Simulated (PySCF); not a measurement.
**Single-point calculation, with input and output: GeHOF3 (charge +1)**

GeHOF3, charge +1, multiplicity 2, computed with B3LYP/def2-TZVPP, UKS, dispersion D4 (PySCF 2.14.0).

The geometry was optimised with PBE0-D4/def2-TZVP.

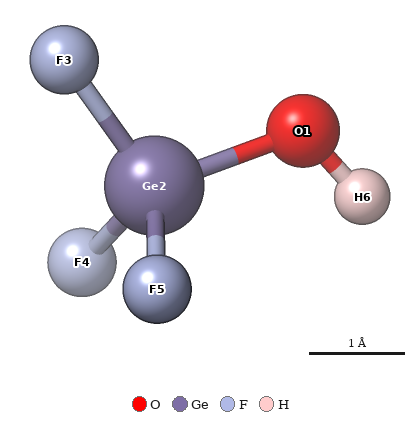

*The structure (ball-and-stick view, seen at a tilt; atoms are numbered from 1 in the order of the input). Sticks mark near contacts.*

Bond lengths as drawn: F–Ge 1.69 to 1.70 Å, Ge–O 1.73 Å and H–O 0.96 Å.

Input (calc.py):
```python
from pyscf import gto, dft

mol = gto.M(
    atom='''
O     -0.824545     0.289824     1.071199
Ge     0.312882    -0.149684    -0.153625
F      1.690217    -0.776084     0.609444
F     -0.292426    -1.330287    -1.221604
F      0.780532     1.173700    -1.119070
H     -1.627090     0.695393     0.730225
''',
    basis='def2-tzvpp',
    spin=1,
    charge=1,
    verbose=3,
    max_memory=1860,
)

mf = dft.UKS(mol)
mf.xc = 'b3lyp'
mf.grids.level = 5
mf.conv_tol = 1e-10
mf.disp = 'd4'
mf.kernel()
if not mf.converged:
    mf = mf.newton().run(mf.mo_coeff, mf.mo_occ)

e_tot = mf.e_tot
print('Final energy', e_tot)
```

Hardware: 1 thread of Arm Neoverse V2, 24 GiB of memory available, shared host.

Launched with:
```bash
OMP_NUM_THREADS=1 python calc.py
```

Log:
```
[file] SyntaxWarning: invalid escape sequence '\W'
  S = {(paw_set(r)[0], bool(re.search(r"spin_orbit\W+true|paw_fr", str((r.get("files") or {}).get("input") or "")) or re.search("(?i)spin.orbit\W+(value\W+)?(true|yes)|value\W+spin-orbit", json.dumps(r.get("inputs"), default=str)))) for r in records}

WARN: HOMO -0.446912273304233 >= LUMO -0.446912273304232

WARN: HOMO -0.518262314951179 >= LUMO -0.517392398747428

converged SCF energy = -2452.23197272281  <S^2> = 0.75560799  2S+1 = 2.0056001
Final energy -2452.231972722812
```

Summary:

```csv
quantity,value
outcome,converged
total energy,−2452.231973 hartree
dispersion energy,−0.005550 hartree
basis functions,186
⟨S²⟩,0.756
wall time,3.1 min
peak memory,1.8 GiB
```

Notes:

Further notes kept with the run: dipole of an ion depends on the origin.
